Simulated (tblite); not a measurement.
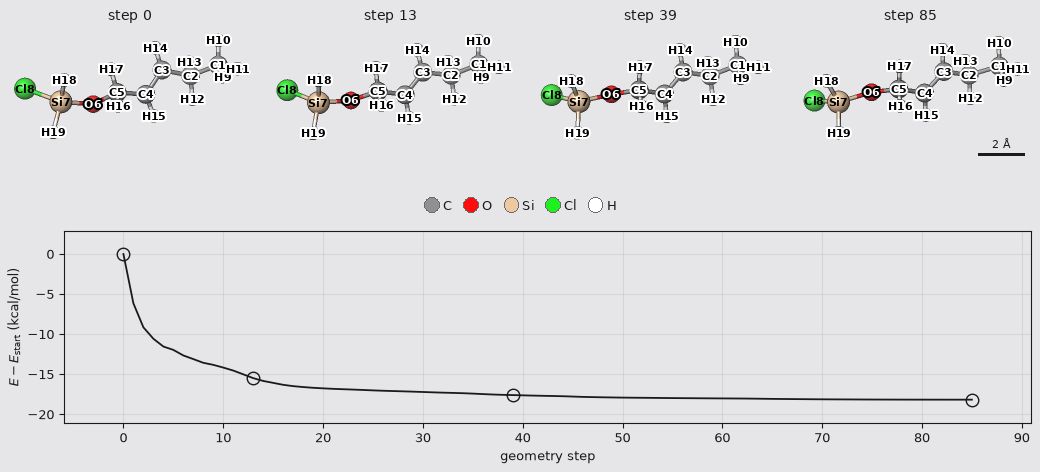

Frames of a relaxation of C5H11ClOSi, marked on the history of the run. A ball-and-stick model, seen from a free direction.

All numbers below come from GFN2-xTB geometry optimisation, gas phase (tblite). 

Q: What happens along the run?

A: After 85 geometry steps the energy has fallen by 18.2 kcal/mol. The atom that moves furthest after the best rigid fit is Cl8 (0.86 Å). Largest moves by element: Cl 0.86 Å, H 0.83 Å, O 0.64 Å, C 0.33 Å, Si 0.13 Å. Among the contacts that change: O6–Si7 1.727 → 1.611 Å, Si7–Cl8 2.093 → 1.994 Å, C1–H11 1.133 → 1.087 Å, C2–C3 1.525 → 1.494 Å. Bond angles that change, for instance: C5–O6–Si7 107.5° → 131.0°, C2–C3–C4 115.9° → 124.9°, C2–C3–H14 122.1° → 115.3°. Among other motions, groups turn about O6–Si7 by about 40°, C5–O6 by about 25°. The run took 2.7 s on 1 thread of Intel(R) Xeon(R) Processor @ 2.50GHz (shared host). From step 0 to 13: O6 moves most (0.29 Å), energy −15.5 kcal/mol. From step 13 to 39: Cl8 moves most (0.38 Å), energy −2.12 kcal/mol. From step 39 to 85: Cl8 moves most (0.33 Å), energy −0.57 kcal/mol.

```csv
step,"E − E(0), kcal/mol"
0,0.00
1,-6.15
2,-9.14
3,-10.56
4,-11.53
5,-11.95
6,-12.65
7,-13.10
8,-13.56
9,-13.82
10,-14.16
14,-15.83
18,-16.59
22,-16.86
26,-17.05
30,-17.21
34,-17.36
38,-17.56
42,-17.68
46,-17.82
49,-17.89
53,-17.94
57,-17.98
61,-18.01
65,-18.07
69,-18.11
73,-18.14
77,-18.15
81,-18.16
85,-18.16
```
